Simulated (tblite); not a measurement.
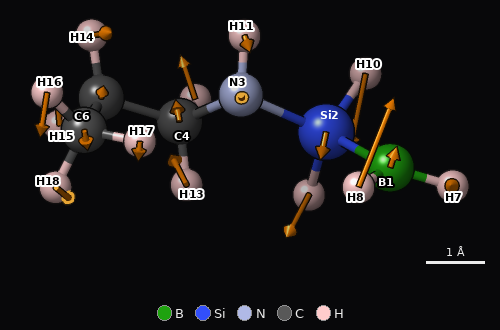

A relaxation of C3H12BNSi. The starting structure is drawn; orange arrows show the displacements, at their true length. The two geometries are superimposed by the best rigid fit.

A ball-and-stick model, seen from a free direction.

These are results of GFN2-xTB geometry optimisation, gas phase (tblite 0.8.0), not measurements. 

Q: Atoms of which element are displaced furthest, and by how much?

A: Hydrogen: up to 1.72 Å, against 0.55 Å for silicon.

Q: What did the optimiser do to the structure, and how much energy did it gain?

A: Over 149 geometry steps the energy falls by 89.2 kJ/mol. The atom that moves furthest after the best rigid fit is an H atom (1.72 Å). By element the largest moves are H 1.72 Å, Si 0.55 Å, C 0.46 Å, B 0.42 Å, N 0.35 Å. Some distances before and after: N–Si 1.804 → 1.722 Å, C–N 1.484 → 1.440 Å, C–H 1.129 → 1.088 Å, H–Si 1.449 → 1.490 Å. Among the angles between lasting bonds that change: Si–N–C 102.6° → 124.9°, Si–N–H 108.7° → 119.6°, N–Si–H 112.0° → 103.9°. Among other motions, groups turn about C–C by about 35°, B–Si by about 25°.

Run time: the GFN2-xTB geometry optimisation behind this (18 atoms in its input) took 0.74 s (wall time) on one thread of Arm Neoverse V2, with a peak memory of 0.18 GiB. The host was shared, so the time is rough.
